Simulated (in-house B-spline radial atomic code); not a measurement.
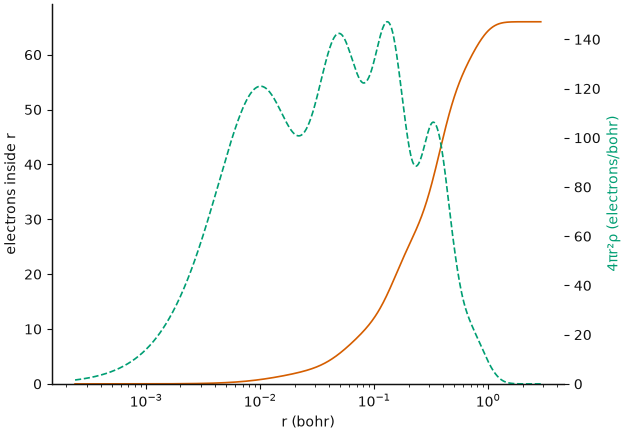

System: the Po¹⁸⁺ ion, configuration [He] 2s2 2p5 3s1 3p6 3d10 4s2 4p6 4d10 4f14 5s2 5p6 (2p1/2: 1, 2p3/2: 4). Level of theory: Dirac-Hartree-Fock, average of configuration, Fermi nucleus, basis-set limit. Computed with an in-house B-spline radial code.

The plot shows the number of electrons inside radius r (solid) and the radial density 4πr²ρ (dashed).

Read the plot.

The count levels off at 66 electrons. Half of them lie within 0.286 bohr, 90 % within 0.698 bohr and 99 % within 1.15 bohr. The radial density has minima at 0.022, 0.081 and 0.23 bohr, where the count stands at 2.1, 9.7 and 28.0; these part the shells that the density resolves.

Cost: the run behind this took 0.85 s (wall time) on one thread (processor not recorded).
